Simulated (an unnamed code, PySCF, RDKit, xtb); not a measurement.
# Solving C2H6BLi, step by step, part 2 of 2

Only the formula C2H6BLi is given. Aim: find the structure of lowest free energy at 298.15 K, then its properties.

xtb, the unnamed code and PySCF; isolated molecules. Earlier steps stand in the parts before.

### Step 10. c877a at CCSD(T)/def2-TZVP

Input file input.yaml:

```yaml
crystal:
  periodic: [false, false, false]
  atoms:
    - {symbol: C, position_ang: [-1.965314, 0.478109, 1.450985]}
    - {symbol: C, position_ang: [-0.020200, -1.224195, 0.565779]}
    - {symbol: B, position_ang: [-0.925132, -0.527438, 1.740624]}
    - {symbol: Li, position_ang: [-2.098113, -0.870061, -0.006512]}
    - {symbol: H, position_ang: [-0.730843, -0.967278, 2.862796]}
    - {symbol: H, position_ang: [-2.582825, 0.974804, 2.214656]}
    - {symbol: H, position_ang: [-2.034139, 1.015943, 0.467358]}
    - {symbol: H, position_ang: [1.023693, -0.869270, 0.703006]}
    - {symbol: H, position_ang: [-0.223718, -0.952793, -0.511520]}
    - {symbol: H, position_ang: [0.040549, -2.334209, 0.620034]}
basis:
  gaussian: {orbitals: def2-TZVP}
correlation: {method: ccsd_t, frozen_orbitals: {Li: 0, C: 1, B: 1, H: 0}}
```

Command:

```
$ dft run input.yaml --threads 1 --pin off --max-ram 2610MiB --events-out events.jsonl --progress --plain --runs-dir runs
```

Output, shortened:

```text
Warning: RAYON_NUM_THREADS=1 ignored (pool sized by the plan → 1); use --threads N
Functional definition: HF
  name "HF"
[...]
1039 factors; integrals over basis functions are off by at most 1.4e-3 eV
[...]
mean field -3030.95983025 eV, -111.3857193032 hartree, gradient 2.5e-6 eV, S^2 0.000000; 0 other end points of the search recorded, 0 dependent functions left out
3 core orbitals not correlated: weight in the atoms' cores, before any rotation towards them, 1.000 or more for the frozen orbitals, at most 0.000 for the correlated occupied ones
reference -3030.95983025 eV, -111.3857193032 hartree; 10, 10 occupied and 130, 130 virtual orbitals, 1039 factors
second order -13.55150540 eV of doubles, -0.00000000 eV of singles
cycle   1  -14.29204990 eV  change   -7.4e-1 eV  update   7.9e-2
[...]
cycle   9  -14.71437859 eV  change    1.3e-5 eV  update   2.5e-5
perturbative correction -0.57003324 eV, -0.0209483351 hartree
Total energy: -3046.24424208 eV, -111.9474110779 hartree
```

Wall time 41 s (1 thread of Intel Xeon at 2.50GHz (Skylake/Cascade Lake), shared host); peak memory 0.96 GiB.

### Step 11. Putting it together

Energies in kcal/mol from c877a; G adds the thermal terms to the CCSD(T)/def2-TZVP energy.

| label | SMILES | spin | BLYP-D3(BJ)/def2-SVP | HF/def2-TZVP | MP2/def2-TZVP | CCSD(T)/def2-TZVP | G | share at equilibrium | T1 |
| --- | --- | --- | --- | --- | --- | --- | --- | --- | --- |
| c877a | [H]1[CH]2[BH]3[CH2]4[H][Li]1324 ‡ | singlet | 0.0 | 0.0 | 0.0 | 0.0 | 0.0 | 53.7 % | 0.012 |
| c688c | [H]1[BH]23[H][Li]124[CH2][CH]34 ‡ | singlet | -0.3 | 0.7 | 2.2 | 0.6 | 0.1 | 46.3 % | 0.012 |
| c800b | [H]1[Li]23[H][B]124[CH2][CH2]34 ‡ | singlet | 6.3 | 8.5 | 3.5 | 5.0 | 5.9 | < 0.1 % | 0.009 |
| c457a | [CH3][C]12[H][Li]13[H][BH]32 ‡ | singlet | 6.0 | 7.3 | 7.1 | 7.0 | 7.0 | < 0.1 % | 0.011 |

‡ marks the bonded skeleton alone, with all bonds drawn single: no Lewis structure was assigned that passes a check against the bond lengths.

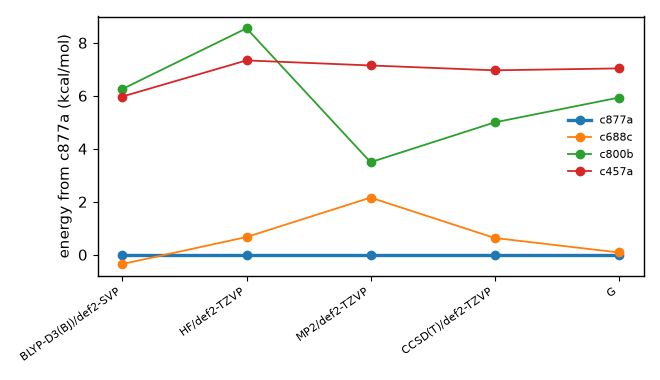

The finalists at each level, measured from c877a.

Lowest found: c877a, `[H]1[CH]2[BH]3[CH2]4[H][Li]1324` ‡, a singlet of point group C1. Bond lengths: C1–B3 1.475 Å, C2–B3 1.638 Å, C1–Li4 1.990 Å, B3–Li4 2.132 Å, B3–H5 1.221 Å, C1–H6 1.101 Å, C1–H7 1.123 Å, C2–H8 1.111 Å, C2–H9 1.129 Å, C2–H10 1.113 Å. Some angles: C1–B3–C2 122.6°, C1–B3–Li4 63.9°, C2–B3–Li4 69.4°, B3–C1–Li4 74.3°, C1–Li4–B3 41.8°, C1–B3–H5 122.6°, C2–B3–H5 114.7°, Li4–B3–H5 141.5°, B3–C1–H6 124.5°, B3–C1–H7 122.8°.

```xyz
10

C    -1.9653    0.4781    1.4510
C    -0.0202   -1.2242    0.5658
B    -0.9251   -0.5274    1.7406
Li   -2.0981   -0.8701   -0.0065
H    -0.7308   -0.9673    2.8628
H    -2.5828    0.9748    2.2147
H    -2.0341    1.0159    0.4674
H     1.0237   -0.8693    0.7030
H    -0.2237   -0.9528   -0.5115
H     0.0405   -2.3342    0.6200
```

‡ marks the bonded skeleton alone, with all bonds drawn single: no Lewis structure was assigned that passes a check against the bond lengths.

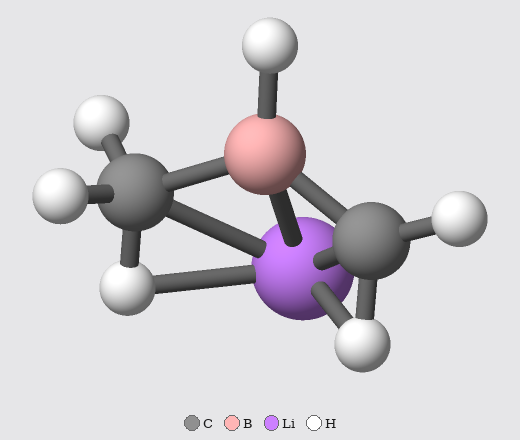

The lowest structure found, seen from a chosen angle (carbon grey, boron pink, lithium purple, hydrogen white).

### Step 12. Density, orbitals and dipole (PBE0/def2-TZVPD)

Changes to input.yaml since step 10:

```diff
@@ -14,3 +14,6 @@
 basis:
-  gaussian: {orbitals: def2-TZVP}
-correlation: {method: ccsd_t, frozen_orbitals: {Li: 0, C: 1, B: 1, H: 0}}
+  gaussian:
+    orbitals: def2-TZVPD
+hamiltonian:
+  xc: pbe0
+output: {forces: true, orbitals: {seedname: orbitals}}
```

Command:

```
$ dft run input.yaml --threads 1 --pin off --max-ram 2610MiB --events-out events.jsonl --progress --plain --runs-dir runs
```

Output, shortened:

```text
Warning: RAYON_NUM_THREADS=1 ignored (pool sized by the plan → 1); use --threads N
Functional definition: PBE0
  name "PBE0"
[...]
984 factors; their error is unknown
[...]
mean field -3049.62026921 eV, -112.0714777866 hartree, gradient 1.6e-5 eV, S^2 0.000000; 0 other end points of the search recorded, 0 dependent functions left out
[...]
reference -3049.62031833 eV, -112.0714795917 hartree; 13, 13 occupied and 169, 169 virtual orbitals, 984 factors
[...]
Atom 5 at    -2.582825     0.974804     2.214656 Å, force     0.313426    -0.274155    -0.382400 eV/Å
Atom 6 at    -2.034139     1.015943     0.467358 Å, force     0.007135    -0.195116     0.440979 eV/Å
Atom 7 at     1.023693    -0.869270     0.703006 Å, force    -0.489314    -0.162220    -0.066267 eV/Å
Atom 8 at    -0.223718    -0.952793    -0.511520 Å, force     0.126343    -0.116015     0.469211 eV/Å
Atom 9 at     0.040549    -2.334209     0.620034 Å, force    -0.058798     0.531724    -0.015079 eV/Å
Dipole moment:    -0.276535    -0.440189    -1.000764 e Å
```

Run time: 13 s. Hardware: 1 thread of Intel Xeon at 2.50GHz (Skylake/Cascade Lake), shared host.

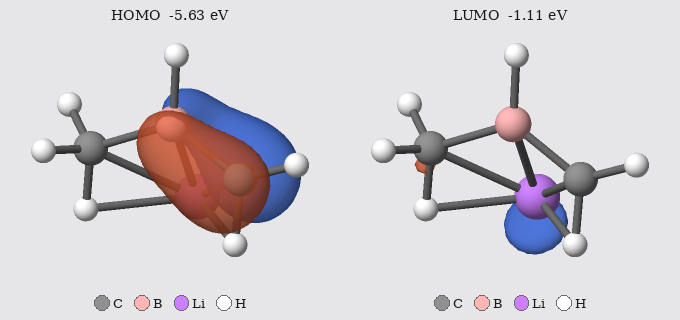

Frontier orbitals of this run, surfaces at ±0.2 Å^-3/2.

### Step 13. Frequencies after a tight-binding relaxation (GFN2-xTB)

Input file start.xyz:

```xyz
10
c877a
C     -1.965314     0.478109     1.450985
C     -0.020200    -1.224195     0.565779
B     -0.925132    -0.527438     1.740624
Li    -2.098113    -0.870061    -0.006512
H     -0.730843    -0.967278     2.862796
H     -2.582825     0.974804     2.214656
H     -2.034139     1.015943     0.467358
H      1.023693    -0.869270     0.703006
H     -0.223718    -0.952793    -0.511520
H      0.040549    -2.334209     0.620034
```

Command:

```
$ xtb start.xyz --gfn 2 --ohess tight
```

Output, shortened:

```text
[...]
         ::                     SUMMARY                     ::
         :::::::::::::::::::::::::::::::::::::::::::::::::::::
         :: total energy              -8.801834300735 Eh    ::
         :: gradient norm              0.000196716698 Eh/a0 ::
         :: HOMO-LUMO gap              2.817003443539 eV    ::
         ::.................................................::
         :: SCC energy                -8.936437423976 Eh    ::
         :: -> isotropic ES            0.055654329965 Eh    ::
         :: -> anisotropic ES          0.009013596678 Eh    ::
         :: -> anisotropic XC          0.002769527692 Eh    ::
         :: -> dispersion             -0.004127781405 Eh    ::
         :: repulsion energy           0.134603123242 Eh    ::
         :: add. restraining           0.000000000000 Eh    ::
         :: total charge              -0.000000000000 e     ::
         :::::::::::::::::::::::::::::::::::::::::::::::::::::
[...]
          | TOTAL ENERGY               -8.801834300734 Eh   |
          | TOTAL ENTHALPY             -8.721443650838 Eh   |
          | TOTAL FREE ENERGY          -8.755813706542 Eh   |
          | GRADIENT NORM               0.000196741130 Eh/α |
[...]
```

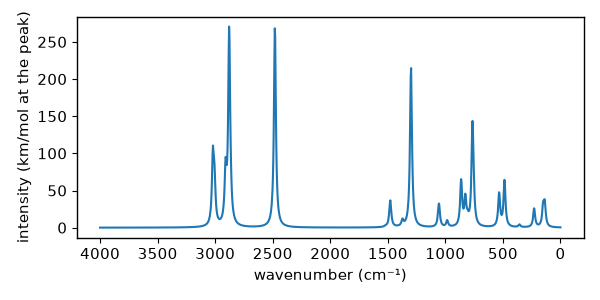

Harmonic infrared spectrum, unscaled, lines broadened by 10 cm⁻¹.

### Step 14. Electronic excitations (TD-CAM-B3LYP/def2-SVPD)

An in-house driver calls PySCF's response routines at TD-CAM-B3LYP/def2-SVPD; it has no typed input.

Output:

```text
coarse grid: 8056 points
cycle   1  E = -111.9527495458  dE =  1.739e-01  |g| = 4.655e-01  |ddm| = 3.640e+00
cycle   2  E = -111.9610478918  dE = -8.298e-03  |g| = 4.575e-01  |ddm| = 1.325e+00
cycle   3  E = -112.0218800500  dE = -6.083e-02  |g| = 3.653e-02  |ddm| = 6.574e-01
cycle   4  E = -112.0221783474  dE = -2.983e-04  |g| = 2.506e-02  |ddm| = 8.462e-02
cycle   5  E = -112.0223644512  dE = -1.861e-04  |g| = 2.389e-03  |ddm| = 3.473e-02
cycle   6  E = -112.0223679042  dE = -3.453e-06  |g| = 1.024e-03  |ddm| = 6.572e-03
final grid: 76704 points
cycle   7  E = -112.0332955782  dE = -6.839e-05  |g| = 4.784e-03  |ddm| = 7.406e-02
cycle   8  E = -112.0332978095  dE = -2.231e-06  |g| = 4.224e-03  |ddm| = 1.529e-02
cycle   9  E = -112.0333024820  dE = -4.672e-06  |g| = 4.521e-04  |ddm| = 5.253e-03
cycle  10  E = -112.0333025544  dE = -7.242e-08  |g| = 2.341e-04  |ddm| = 1.034e-03
cycle  11  E = -112.0333025749  dE = -2.049e-08  |g| = 7.180e-05  |ddm| = 3.687e-04
cycle  12  E = -112.0333025776  dE = -2.756e-09  |g| = 1.638e-05  |ddm| = 1.314e-04
cycle  13  E = -112.0333025782  dE = -5.201e-10  |g| = 3.397e-06  |ddm| = 7.825e-05
converged SCF energy = -112.0333025782

Static polarisability (au): isotropic 56.063, principal 49.249 53.282 65.657

Singlet excitations
state   eV       nm        f      main configurations
  1   3.5921    345.2   0.03734   H->L 0.94
  2   4.8872    253.7   0.03675   H->L+1 0.89
  3   5.3054    233.7   0.07915   H->L+2 0.90
  4   5.4648    226.9   0.05030   H->L+3 0.91
  5   6.1730    200.8   0.14410   H->L+5 0.79
  6   6.3180    196.2   0.05512   H-1->L 0.83
  7   6.4564    192.0   0.01198   H->L+4 0.83
  8   6.7924    182.5   0.00877   H-2->L 0.89

Triplet excitations (Tamm-Dancoff, eV): 3.4673 4.0138 4.8758
```

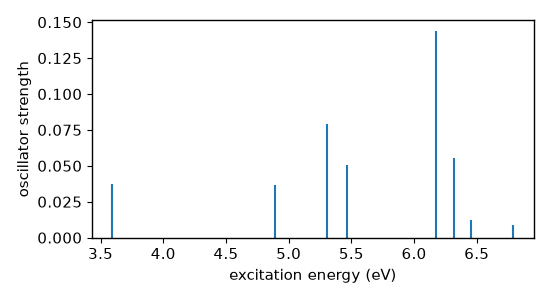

Vertical excitations as sticks.

The roots found:

| excited state | energy (eV) | strength |
| --- | --- | --- |
| 1 | 3.592 | 0.0373 |
| 2 | 4.887 | 0.0367 |
| 3 | 5.305 | 0.0791 |
| 4 | 5.465 | 0.0503 |
| 5 | 6.173 | 0.1441 |
| 6 | 6.318 | 0.0551 |
| 7 | 6.456 | 0.0120 |
| 8 | 6.792 | 0.0088 |

### Step 15. NMR shieldings (GIAO PBE0/pcSseg-1)

An in-house driver calls PySCF's response routines at GIAO PBE0/pcSseg-1; it has no typed input.

Output:

```text
coarse grid: 8056 points
cycle   1  E = -111.9183221744  dE =  1.188e-01  |g| = 5.472e-01  |ddm| = 2.470e+00
cycle   2  E = -111.8547923740  dE =  6.353e-02  |g| = 7.069e-01  |ddm| = 1.201e+00
cycle   3  E = -112.0095394632  dE = -1.547e-01  |g| = 6.491e-02  |ddm| = 7.107e-01
cycle   4  E = -112.0103572667  dE = -8.178e-04  |g| = 3.905e-02  |ddm| = 8.674e-02
cycle   5  E = -112.0107994841  dE = -4.422e-04  |g| = 4.661e-03  |ddm| = 3.674e-02
cycle   6  E = -112.0108064016  dE = -6.917e-06  |g| = 5.762e-04  |ddm| = 6.037e-03
final grid: 76704 points
cycle   7  E = -112.0154858392  dE = -8.374e-05  |g| = 8.162e-03  |ddm| = 2.961e-02
cycle   8  E = -112.0154791188  dE =  6.720e-06  |g| = 9.749e-03  |ddm| = 1.521e-02
cycle   9  E = -112.0155048937  dE = -2.577e-05  |g| = 9.052e-04  |ddm| = 7.939e-03
cycle  10  E = -112.0155050929  dE = -1.992e-07  |g| = 3.536e-04  |ddm| = 1.032e-03
cycle  11  E = -112.0155051278  dE = -3.490e-08  |g| = 8.490e-05  |ddm| = 3.533e-04
cycle  12  E = -112.0155051301  dE = -2.262e-09  |g| = 1.253e-05  |ddm| = 9.920e-05
cycle  13  E = -112.0155051301  dE = -5.062e-11  |g| = 4.899e-06  |ddm| = 1.742e-05
converged SCF energy = -112.0155051301

GIAO shielding tensors (ppm)
atom      isotropic    diamagn.    paramagn.     s11        s22        s33       span
  0 C      105.680     256.581    -150.901     10.964    135.510    170.565    159.601
  1 C      172.649     254.073     -81.424    157.298    173.077    187.572     30.274
  2 B       65.791     188.630    -122.839     -4.021     72.218    129.176    133.196
  3 Li      88.988     102.788     -13.800     81.791     86.615     98.558     16.767
  4 H       25.926      27.717      -1.792     24.782     25.848     27.146      2.364
  5 H       27.700      29.333      -1.633     25.026     25.716     32.357      7.331
  6 H       28.964      32.932      -3.968     25.130     29.099     32.662      7.533
  7 H       29.205      30.914      -1.709     25.987     26.512     35.116      9.130
  8 H       32.280      34.437      -2.157     30.082     30.651     36.107      6.025
  9 H       30.184      29.697       0.487     26.363     27.599     36.590     10.228
```

Isotropic shieldings (absolute, not shifts):

| atoms | shielding (ppm) |
| --- | --- |
| C1 | 105.7 |
| C2 | 172.6 |
| B3 | 65.8 |
| Li4 | 89.0 |
| H5 | 25.93 |
| H6 | 27.70 |
| H7 | 28.96 |
| H8 | 29.20 |
| H9 | 32.28 |
| H10 | 30.18 |

### Step 16. The cation at the same geometry (PBE0/def2-TZVPD)

Changes to input.yaml since step 12:

```diff
@@ -14,6 +14,5 @@
 basis:
-  gaussian:
-    orbitals: def2-TZVPD
-hamiltonian:
-  xc: pbe0
-output: {forces: true, orbitals: {seedname: orbitals}}
+  gaussian: {orbitals: def2-TZVPD}
+total_charge: 1
+magnetization: {spin_polarized: true, initial_magnetization: 1}
+hamiltonian: {xc: {name: PBE0}}
```

Command:

```
$ dft run input.yaml --threads 1 --pin off --max-ram 2610MiB --events-out events.jsonl --progress --plain --runs-dir runs
```

Output, shortened:

```text
Warning: RAYON_NUM_THREADS=1 ignored (pool sized by the plan → 1); use --threads N
[... 2 set-up lines as earlier in the session ...]
[...]
984 factors; their error is unknown
[...]
mean field -3041.95452102 eV, -111.7897667365 hartree, gradient 4.3e-5 eV, S^2 0.753894; 0 other end points of the search recorded, 0 dependent functions left out
reference -3041.95455636 eV, -111.7897680354 hartree; 13, 12 occupied and 169, 170 virtual orbitals, 984 factors
Total energy: -3041.95455636 eV, -111.7897680354 hartree
```

Run time: 17 s. Hardware: 1 thread of Intel Xeon at 2.50GHz (Skylake/Cascade Lake), shared host.

Difference from the parent: 7.67 eV.

### Step 17. The anion at the same geometry (PBE0/def2-TZVPD)

Changes to input.yaml since step 16:

```diff
@@ -15,4 +15,5 @@
   gaussian: {orbitals: def2-TZVPD}
-total_charge: 1
 magnetization: {spin_polarized: true, initial_magnetization: 1}
-hamiltonian: {xc: {name: PBE0}}
+scf: {lower_state_search: "off"}
+total_charge: -1
+hamiltonian: {xc: pbe0}
```

Command:

```
$ dft run input.yaml --threads 1 --pin off --max-ram 2610MiB --events-out events.jsonl --progress --plain --runs-dir runs
```

Output, shortened:

```text
Warning: RAYON_NUM_THREADS=1 ignored (pool sized by the plan → 1); use --threads N
[... 2 set-up lines as earlier in the session ...]
[...]
984 factors; their error is unknown
[...]
mean field -3049.91250873 eV, -112.0822173907 hartree, gradient 7.0e-6 eV, S^2 0.750133; 0 other end points of the search recorded, 0 dependent functions left out
reference -3049.91257887 eV, -112.0822199686 hartree; 14, 13 occupied and 168, 169 virtual orbitals, 984 factors
Total energy: -3049.91257887 eV, -112.0822199686 hartree
Checks for a lower state left out: stability, starts, cluster_reference, orbital_swaps, neighbouring_geometries, increment
```

Wall time 12 s (1 thread of Intel Xeon at 2.50GHz (Skylake/Cascade Lake), shared host).

Parent less the species with the added electron: 0.29 eV.

### Step 18. The triplet at the same geometry (PBE0/def2-TZVPD)

Changes to input.yaml since step 17:

```diff
@@ -15,5 +15,3 @@
   gaussian: {orbitals: def2-TZVPD}
-magnetization: {spin_polarized: true, initial_magnetization: 1}
-scf: {lower_state_search: "off"}
-total_charge: -1
+magnetization: {spin_polarized: true, initial_magnetization: 2}
 hamiltonian: {xc: pbe0}
```

Command:

```
$ dft run input.yaml --threads 1 --pin off --max-ram 2610MiB --events-out events.jsonl --progress --plain --runs-dir runs
```

Output, shortened:

```text
Warning: RAYON_NUM_THREADS=1 ignored (pool sized by the plan → 1); use --threads N
[... 2 set-up lines as earlier in the session ...]
[...]
984 factors; their error is unknown
[...]
mean field -3046.26440164 eV, -111.9481519282 hartree, gradient 1.8e-5 eV, S^2 2.004673; 3 other end points of the search recorded, 0 dependent functions left out
reference -3046.26445091 eV, -111.9481537386 hartree; 14, 12 occupied and 168, 170 virtual orbitals, 984 factors
Total energy: -3046.26445091 eV, -111.9481537386 hartree
```

It took 26 s on 1 thread of Intel Xeon at 2.50GHz (Skylake/Cascade Lake), shared host.

It lies 3.36 eV above the singlet.

### Step 19. Stability of the closed-shell solution (PBE0/def2-SVP)

Input file input.py:

```python
# C2H6BLi
from pyscf import gto, dft

mol = gto.M(
    atom=[
    ('C', (-1.965314, 0.478109, 1.450985)),
    ('C', (-0.020200, -1.224195, 0.565779)),
    ('B', (-0.925132, -0.527438, 1.740624)),
    ('Li', (-2.098113, -0.870061, -0.006512)),
    ('H', (-0.730843, -0.967278, 2.862796)),
    ('H', (-2.582825, 0.974804, 2.214656)),
    ('H', (-2.034139, 1.015943, 0.467358)),
    ('H', (1.023693, -0.869270, 0.703006)),
    ('H', (-0.223718, -0.952793, -0.511520)),
    ('H', (0.040549, -2.334209, 0.620034)),
],
    basis='def2-svp',
    charge=0,
    max_memory=1860,
    verbose=3,
)

mf = dft.RKS(mol)
mf.xc = 'pbe0'
mf = mf.density_fit(auxbasis='def2-universal-jkfit')
mf.grids.level = 3
mf.max_cycle = 100
mf.kernel()
if not mf.converged:
    mf = mf.newton().run(mf.mo_coeff, mf.mo_occ)

e_tot = mf.e_tot
print('E = %.10f Eh' % e_tot)
mo_i, mo_e, stable_i, stable_e = mf.stability(internal=True, external=True, return_status=True)
print('stable: internal', stable_i, 'external', stable_e)
```

Command:

```
$ OMP_NUM_THREADS=1 python input.py
```

Output:

```text
converged SCF energy = -111.953270011472
E = -111.9532700115 Eh
<class 'pyscf.df.df_jk.DFRKS'> wavefunction is stable in the internal stability analysis
<class 'pyscf.df.df_jk.DFRKS'> wavefunction is stable in the real -> complex stability analysis
<class 'pyscf.df.df_jk.DFRKS'> wavefunction is stable in the RHF/RKS -> UHF/UKS stability analysis
stable: internal True external True
```

### Step 20. Results

The summary covers parts 1 to 2.

| quantity | value |
| --- | --- |
| lowest structure found | [H]1[CH]2[BH]3[CH2]4[H][Li]1324 ‡, singlet, C1 |
| next finalist | [H]1[BH]23[H][Li]124[CH2][CH]34 ‡, singlet, 0.1 kcal/mol higher in G |
| share at equilibrium, among the finalists | 53.7 % |
| funnel | 35 starts, 18 minima at GFN2-xTB, 19 screening runs, 6 relaxed, 4 ranked |
| harmonic wavenumbers, lowest and highest (BLYP-D3(BJ)/def2-SVP) | 174 and 3106 cm⁻¹ |
| rotational constants, same geometry | 0.5587, 0.2475, 0.1933 cm⁻¹ |
| dipole moment (PBE0/def2-TZVPD) | 5.42 D |
| HOMO energy (PBE0/def2-TZVPD) | -5.63 eV |
| LUMO energy (PBE0/def2-TZVPD) | -1.11 eV |
| HOMO–LUMO gap (PBE0/def2-TZVPD) | 4.52 eV |
| lowest excitation (TD-CAM-B3LYP/def2-SVPD) | 3.59 eV (f = 0.037) |
| strongest of the states computed, same level | 6.17 eV (f = 0.144) |
| lowest triplet excitation, same level, Tamm-Dancoff | 3.47 eV |
| vertical ionisation energy | 7.67 eV |
| vertical electron affinity | 0.29 eV |
| vertical triplet less singlet | +3.36 eV |

What this shows: The search ends on `[H]1[CH]2[BH]3[CH2]4[H][Li]1324` ‡. Its margin of 0.1 kcal/mol is inside the likely error of CCSD(T)/def2-TZVP with harmonic terms (about 2 kcal/mol), so the order of the first two is not settled. HF/def2-TZVP and MP2/def2-TZVP already put its bonding pattern lowest among the structures in one piece; BLYP-D3(BJ)/def2-SVP favours the singlet [H]1[BH]23[H][Li]124[CH2][CH]34 ‡. Lowest found is not proven lowest: the search is finite, and each finalist counts with one conformer. Patterns outside the rules of the enumeration were met only by chance. Bonds to the alkali or alkaline-earth atom are largely ionic, and its place along soft bends is ill-defined.

‡ marks the bonded skeleton alone, with all bonds drawn single: no Lewis structure was assigned that passes a check against the bond lengths.
